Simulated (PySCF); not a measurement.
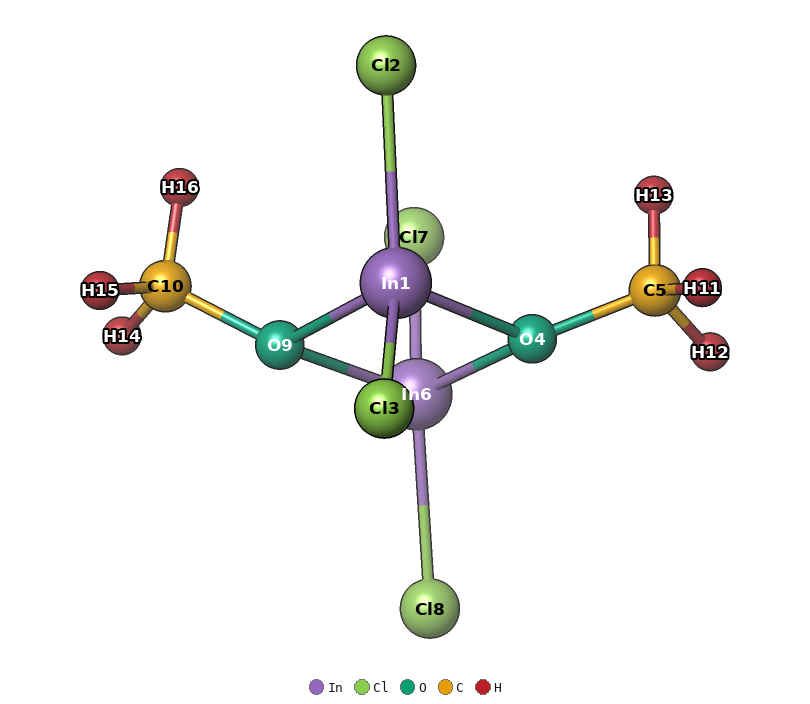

Distant atoms are faded towards the background colour. The geometry was computed by an optimisation with PBE0-D3(BJ)/def2-SVP. No frequency run is at hand to confirm it as a minimum.

Question: How is the 4-membered ring In1–O4–In6–O9 puckered?

Answer: It is planar. The Cremer–Pople amplitude Q is 0.04 Å.

Question: Give the torsion angles round the ring, beginning with the bond from its second to its third atom.

Answer: −2°, 2°, −2°, 2°.

Run time: the PBE0-D3(BJ)/def2-SVP geometry optimisation behind this (16 atoms in its input) took 10 min on one thread of Arm Neoverse V1, with a peak memory of 1.4 GiB. The host was shared, so the time is rough.
